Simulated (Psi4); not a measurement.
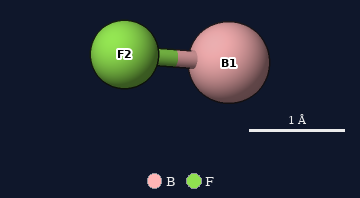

Fig. 1: The structure as given in the input (ball-and-stick view, seen at a tilt; atoms are numbered from 1 in the order of the input). Bond lengths as drawn: B–F 1.24 Å.

## BF: geometry relaxation (part 1 of 2)

System: BF (13768-60-0).
Method: HF/6-311+G**, RHF (Psi4 1.11).

The geometry comes from this level: GFN2-xTB.

The program's output
```
Psi4 1.11 release

gradient() will perform analytic gradient computation.

   => Loading Basis Set <=

    Name: 6-311+G**
    Role: ORBITAL
    Keyword: BASIS

         ---------------------------------------------------------
                                   SCF
                              RHF Reference
                        1 Threads,   1525 MiB Core
         ---------------------------------------------------------

  ==> Geometry <==

    Molecular point group: c1
    Full point group: C_inf_v

    Geometry (in Angstrom), charge = 0, multiplicity = 1:

       Center              X                  Y                   Z               Mass
    ------------   -----------------  -----------------  -----------------  -----------------
         B            0.000000000000     0.000000000000    -0.787844993021    11.009305360000
         F            0.000000000000     0.000000000000     0.456545006979    18.998403162730

  Running in c1 symmetry.

  Rotational constants: A = ************  B =      1.56185  C =      1.56185 [cm^-1]
  Rotational constants: A = ************  B =  46823.08128  C =  46823.08128 [MHz]
  Nuclear repulsion =   19.136263133061178

  Charge       = 0
  Multiplicity = 1
  Electrons    = 14
  Nalpha       = 7
  Nbeta        = 7

  ==> Algorithm <==

  SCF Algorithm Type is DF.
  DIIS enabled.
  MOM disabled.
  Fractional occupation disabled.
  Guess Type is SAD.
  Energy threshold   = 1.00e-08
  Density threshold  = 1.00e-08
  Integral threshold = 1.00e-12

  ==> Primary Basis <==

  Basis Set: 6-311+G**
    Blend: 6-311+G**
    Number of shells: 20
    Number of basis functions: 44
    Number of Cartesian functions: 46
    Spherical Harmonics?: true
    Max angular momentum: 2

   => Loading Basis Set <=

    Name: DEF2-UNIVERSAL-JFIT
    Role: JKFIT
    Keyword: DF_BASIS_SCF

  ==> Integral Setup <==

  DFHelper Memory: AOs need 0.002 GiB; user supplied 1.118 GiB.
  SCF_SUBTYPE=INCORE selected. In-core MEM_DF algorithm will be used.
  Using in-core AOs.

  ==> MemDFJK: Density-Fitted J/K Matrices <==

    J tasked:                   Yes
    K tasked:                   Yes
    wK tasked:                   No
    Memory [MiB]:              1144
    Algorithm:                 Core
    Schwarz Cutoff:           1E-12
    Mask sparsity (%):       0.0000
    Fitting Condition:        1E-10

   => Auxiliary Basis Set <=

  Basis Set: DEF2-UNIVERSAL-JFIT
    Blend: DEF2-UNIVERSAL-JFIT
    Number of shells: 30
    Number of basis functions: 98
    Number of Cartesian functions: 122
    Spherical Harmonics?: true
    Max angular momentum: 4

  Minimum eigenvalue in the overlap matrix is 1.6182759390E-03.
  Reciprocal condition number of the overlap matrix is 3.6046211167E-04.
    Using symmetric orthogonalization.

  ==> Pre-Iterations <==

  SCF Guess: Superposition of Atomic Densities via on-the-fly atomic UHF (no occupation information).

   -------------------------
    Irrep   Nso     Nmo
   -------------------------
     A         44      44
   -------------------------
    Total      44      44
   -------------------------

  ==> Iterations <==

                           Total Energy        Delta E     RMS |[F,P]|

   @DF-RHF iter SAD:  -123.40500938810250   -1.23405e+02   0.00000e+00
   @DF-RHF iter   1:  -124.11562570865645   -7.10616e-01   5.64584e-03 DIIS/ADIIS
   @DF-RHF iter   2:  -124.12738912660879   -1.17634e-02   3.69849e-03 DIIS/ADIIS
   @DF-RHF iter   3:  -124.13444880972033   -7.05968e-03   2.85365e-04 DIIS/ADIIS
   @DF-RHF iter   4:  -124.13453455796046   -8.57482e-05   3.87267e-05 DIIS
   @DF-RHF iter   5:  -124.13453753114736   -2.97319e-06   1.02675e-05 DIIS
   @DF-RHF iter   6:  -124.13453776309549   -2.31948e-07   2.09893e-06 DIIS
   @DF-RHF iter   7:  -124.13453777066439   -7.56890e-09   3.22877e-07 DIIS
   @DF-RHF iter   8:  -124.13453777091816   -2.53763e-10   4.23666e-08 DIIS
   @DF-RHF iter   9:  -124.13453777092471   -6.55120e-12   5.73839e-09 DIIS
  Energy and wave function converged.

  ==> Post-Iterations <==

    Orbital Energies [Eh]
    ---------------------

    Doubly Occupied:

       1A    -26.387295     2A     -7.713829     3A     -1.715637
       4A     -0.867054     5A     -0.754852     6A     -0.754852
       7A     -0.404449

    Virtual:

       8A      0.055135     9A      0.055135    10A      0.067715
      11A      0.088347    12A      0.148296    13A      0.148296
      14A      0.295073    15A      0.325393    16A      0.337151
      17A      0.337151    18A      0.502705    19A      0.529727
      20A      0.529727    21A      0.581269    22A      0.791647
      23A      1.012966    24A      1.012966    25A      1.186795
      26A      1.186795    27A      1.358816    28A      1.536496
      29A      1.536496    30A      1.714173    31A      2.083646
      32A      2.083646    33A      2.124092    34A      2.303508
      35A      4.169229    36A      4.169229    37A      4.406813
      38A      4.406813    39A      4.849546    40A      6.840458
      41A      6.840458    42A      6.994357    43A     15.304877
      44A     68.936636

    Final Occupation by Irrep:
              A
    DOCC [     7 ]
    NA   [     7 ]
    NB   [     7 ]

  @DF-RHF Final Energy:  -124.13453777092471

   => Energetics <=

    Nuclear Repulsion Energy =             19.1362631330611777
    One-Electron Energy =                -209.3456664767119264
    Two-Electron Energy =                  66.0748655727260541
    Total Energy =                       -124.1345377709247089

Computation Completed

Properties will be evaluated at   0.000000,   0.000000,   0.000000 [a0]

Properties computed using the SCF density matrix

 Multipole Moments:

 ------------------------------------------------------------------------------------
     Multipole            Electronic (a.u.)      Nuclear  (a.u.)        Total (a.u.)
 ------------------------------------------------------------------------------------

 L = 1.  Multiply by 2.5417464519 to convert [e a0] to [Debye]
 Dipole X            :         -0.0000000            0.0000000           -0.0000000
 Dipole Y            :         -0.0000000            0.0000000           -0.0000000
 Dipole Z            :          0.0409719            0.3206489            0.3616208
 Magnitude           :                                                    0.3616208

 ------------------------------------------------------------------------------------

	total time  =          1 seconds =       0.02 minutes

         ------------------------------------------------------------
                                   SCF GRAD
         ------------------------------------------------------------

  ==> Geometry <==

    Molecular point group: c1
    Full point group: C_inf_v

    Geometry (in Angstrom), charge = 0, multiplicity = 1:

       Center              X                  Y                   Z               Mass
    ------------   -----------------  -----------------  -----------------  -----------------
         B            0.000000000000     0.000000000000    -0.787844993021    11.009305360000
         F            0.000000000000     0.000000000000     0.456545006979    18.998403162730

  Nuclear repulsion =   19.136263133061178

  ==> Basis Set <==

  Basis Set: 6-311+G**
    Blend: 6-311+G**
    Number of shells: 20
    Number of basis functions: 44
    Number of Cartesian functions: 46
    Spherical Harmonics?: true
    Max angular momentum: 2

  ==> DFJKGrad: Density-Fitted SCF Gradients <==

    Gradient:                    1
    J tasked:                  Yes
    K tasked:                  Yes
    wK tasked:                  No
    Integrals threads:           1
    Memory [MiB]:             1144
    Schwarz Cutoff:          1E-12
    Fitting Condition:       1E-10

   => Auxiliary Basis Set <=

  Basis Set: DEF2-UNIVERSAL-JFIT
    Blend: DEF2-UNIVERSAL-JFIT
    Number of shells: 30
    Number of basis functions: 98
    Number of Cartesian functions: 122
    Spherical Harmonics?: true
    Max angular momentum: 4

  -Total Gradient:
     Atom            X                  Y                   Z
    ------   -----------------  -----------------  -----------------
       1        0.000000000000     0.000000000000     0.011140460472
       2       -0.000000000000    -0.000000000000    -0.011140460472

	total time  =          0 seconds =       0.00 minutes

    			-----------------------------------------

    			 OPTKING 3.0: for geometry optimizations

    			        with contributions from

    			-----------------------------------------

	                            ===> Fragment 1 <==

	 Z (Atomic Numbers)          Masses                          Geom
	       5.000000            11.009305          0.00000000  0.00000000 -1.48881127
	       9.000000            18.998403          0.00000000  0.00000000  0.86274503

	 - Coordinate -           - BOHR/RAD -       - ANG/DEG -
	 R(1,2)           =         2.351556           1.244390

	        --- Internal Coordinate Step in ANG or DEG, aJ/ANG or AJ/DEG ---
	-------------------------------------------------------------------------------
	           Coordinate      Previous         Force          Change          New
	           ----------      --------        ------          ------        ------
	               R(1,2)       1.24439        0.09178        0.00691       1.25130
	-------------------------------------------------------------------------------

	                                 ==> Convergence Check <==

	Measures of convergence in internal coordinates in au.

	Criteria marked as inactive (o), active & met (*), and active & unmet ( ).

	----------------------------------------------------------------------------------------------~
	   Step    Total Energy     Delta E     Max Force     RMS Force      Max Disp      RMS Disp   ~
	----------------------------------------------------------------------------------------------~
	  Convergence Criteria              o    1.50e-05 *    1.00e-05 *    6.00e-05 *    4.00e-05 *~
	----------------------------------------------------------------------------------------------~
	     1    -124.13453777   -1.24e+02 o    1.11e-02      1.11e-02      1.31e-02      1.31e-02    ~
	----------------------------------------------------------------------------------------------

Next Geometry in Ang
	Fragment 1 (Ang)

	    B   0.0000000000   0.0000000000  -0.7912982166
	    F   0.0000000000   0.0000000000   0.4599982305

    Structure for next step:
    Molecular point group: c1
    Full point group: C_inf_v

    Geometry (in Angstrom), charge = 0, multiplicity = 1:

    B            0.000000000000     0.000000000000    -0.792217585039
    F            0.000000000000     0.000000000000     0.459078862079

gradient() will perform analytic gradient computation.

  ==> Geometry <==

    Molecular point group: c1
    Full point group: C_inf_v

    Geometry (in Angstrom), charge = 0, multiplicity = 1:

       Center              X                  Y                   Z               Mass
    ------------   -----------------  -----------------  -----------------  -----------------
         B            0.000000000000     0.000000000000    -0.792217585039    11.009305360000
         F            0.000000000000     0.000000000000     0.459078862079    18.998403162730

  Running in c1 symmetry.

  Rotational constants: A = ************  B =      1.54466  C =      1.54466 [cm^-1]
  Rotational constants: A = ************  B =  46307.63397  C =  46307.63397 [MHz]
  Nuclear repulsion =   19.030641807548520

  Charge       = 0
  Multiplicity = 1
  Electrons    = 14
  Nalpha       = 7
  Nbeta        = 7

  ==> Algorithm <==

  SCF Algorithm Type is DF.
  DIIS enabled.
  MOM disabled.
  Fractional occupation disabled.
  Guess Type is READ.
  Energy threshold   = 1.00e-08
  Density threshold  = 1.00e-08
  Integral threshold = 1.00e-12

   => Loading Basis Set <=

    Name: 6-311+G**
    Role: ORBITAL
    Keyword: BASIS

  Reading orbitals from file scr/calc.default.65774.180.npy, no projection.

   => Auxiliary Basis Set <=

  Basis Set: DEF2-UNIVERSAL-JFIT
    Blend: DEF2-UNIVERSAL-JFIT
    Number of shells: 30
    Number of basis functions: 98
    Number of Cartesian functions: 122
    Spherical Harmonics?: true
    Max angular momentum: 4

  Minimum eigenvalue in the overlap matrix is 1.6672755966E-03.
  Reciprocal condition number of the overlap matrix is 3.7173591397E-04.
    Using symmetric orthogonalization.

  ==> Pre-Iterations <==

  SCF Guess: Orbitals guess was supplied from a previous computation.

   -------------------------------------------------------
    Irrep   Nso     Nmo     Nalpha   Nbeta   Ndocc  Nsocc
   -------------------------------------------------------
     A         44      44       7       7       7       0
   -------------------------------------------------------
    Total      44      44       7       7       7       0
   -------------------------------------------------------

  ==> Iterations <==

                           Total Energy        Delta E     RMS |[F,P]|

   @DF-RHF iter   0:  -124.12876587622404   -1.24129e+02   5.40054e-04
   @DF-RHF iter   1:  -124.13462938344921   -5.86351e-03   7.87822e-05 DIIS
   @DF-RHF iter   2:  -124.13463249480996   -3.11136e-06   5.32176e-05 DIIS
   @DF-RHF iter   3:  -124.13463390541216   -1.41060e-06   4.78022e-06 DIIS
   @DF-RHF iter   4:  -124.13463394159564   -3.61835e-08   1.17883e-06 DIIS
   @DF-RHF iter   5:  -124.13463394472397   -3.12833e-09   3.31037e-07 DIIS
   @DF-RHF iter   6:  -124.13463394487985   -1.55879e-10   5.63552e-08 DIIS
   @DF-RHF iter   7:  -124.13463394488680   -6.94911e-12   7.77863e-09 DIIS
  Energy and wave function converged.

  ==> Post-Iterations <==

    Final Occupation by Irrep:
              A
    DOCC [     7 ]
    NA   [     7 ]
    NB   [     7 ]

  @DF-RHF Final Energy:  -124.13463394488680

   => Energetics <=

    Nuclear Repulsion Energy =             19.0306418075485198
    One-Electron Energy =                -209.1572087635658477
    Two-Electron Energy =                  65.9919330111305129
    Total Energy =                       -124.1346339448868008

Computation Completed

Properties will be evaluated at   0.000000,   0.000000,   0.000000 [a0]

Properties computed using the SCF density matrix

 Multipole Moments:

 ------------------------------------------------------------------------------------
     Multipole            Electronic (a.u.)      Nuclear  (a.u.)        Total (a.u.)
 ------------------------------------------------------------------------------------

 L = 1.  Multiply by 2.5417464519 to convert [e a0] to [Debye]
 Dipole X            :         -0.0000000            0.0000000           -0.0000000
 Dipole Y            :         -0.0000000            0.0000000           -0.0000000
 Dipole Z            :          0.0234149            0.3224285            0.3458435
 Magnitude           :                                                    0.3458435

 ------------------------------------------------------------------------------------

	total time  =          0 seconds =       0.00 minutes

         ------------------------------------------------------------
                                   SCF GRAD
         ------------------------------------------------------------

  ==> Geometry <==

    Molecular point group: c1
    Full point group: C_inf_v

    Geometry (in Angstrom), charge = 0, multiplicity = 1:

       Center              X                  Y                   Z               Mass
    ------------   -----------------  -----------------  -----------------  -----------------
         B            0.000000000000     0.000000000000    -0.792217585039    11.009305360000
         F            0.000000000000     0.000000000000     0.459078862079    18.998403162730

  Nuclear repulsion =   19.030641807548520

   => Auxiliary Basis Set <=

  Basis Set: DEF2-UNIVERSAL-JFIT
    Blend: DEF2-UNIVERSAL-JFIT
    Number of shells: 30
    Number of basis functions: 98
    Number of Cartesian functions: 122
    Spherical Harmonics?: true
    Max angular momentum: 4

  -Total Gradient:
     Atom            X                  Y                   Z
    ------   -----------------  -----------------  -----------------
       1       -0.000000000000    -0.000000000000     0.003657633385
       2        0.000000000000     0.000000000000    -0.003657633385

	total time  =          0 seconds =       0.00 minutes

    			-----------------------------------------
```

The Psi4 run behind this (2 atoms in its input) took 2.7 s of wall time on one thread of Intel Xeon Platinum 8488C (Sapphire Rapids). The command was `psi4 -n 1 calc.inp calc.out`. The host was shared, so the time is rough.
